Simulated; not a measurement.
# Short-range order in 50SiO₂–25Al₂O₃–25CaO (mol %) glass

A 50SiO₂–25Al₂O₃–25CaO (mol %) glass at 2.72 g/cm³. The cell comes from a melt at 4500 K, run with the pair potential of Pedone and co-workers (2006) and cooled to 300 K at 20 K/ps. After that cell and atoms were relaxed with PBE. g(r) compares the number of pairs at each distance with that of a uniform spread of atoms, here smoothed by 0.09 Å. Other pairs aren't drawn.

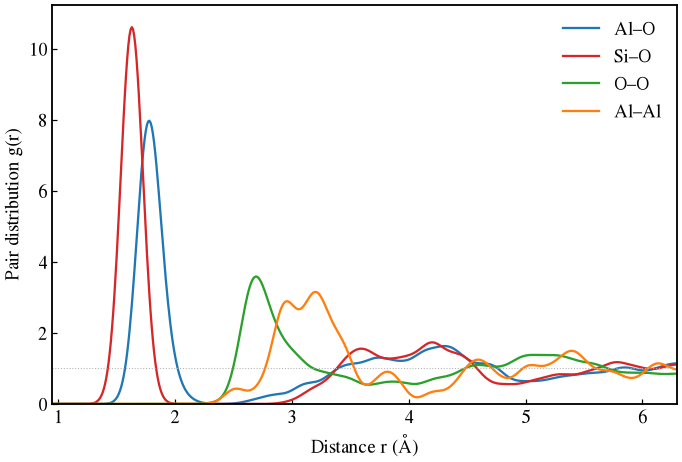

The Al–O bonds average 1.81 Å, with a spread of 0.07 Å, and no Al–O pair lies between 2.13 and 2.64 Å, so neighbours can be counted without a choice of cutoff: 4.17 for each Al atom on average. The Si–O bonds average 1.64 Å, with a spread of 0.03 Å, and no Si–O pair lies between 1.74 and 2.99 Å, so neighbours can be counted without a choice of cutoff: every Si atom has four. Real glass of this kind has fewer aluminium atoms without exactly four oxygens; some of these come from the fast quench. Beyond 6.3 Å, half the width of the box, the cell's own copies would show.

Unless a measurement is named, the values are calculated.

Measured cost: 9.9 min on 4 threads of Arm Neoverse V2, shared host (cell relaxation, PBE, CaAl2Si2O8, 156 atoms, k-mesh 1×1×1, cutoff 420 eV).
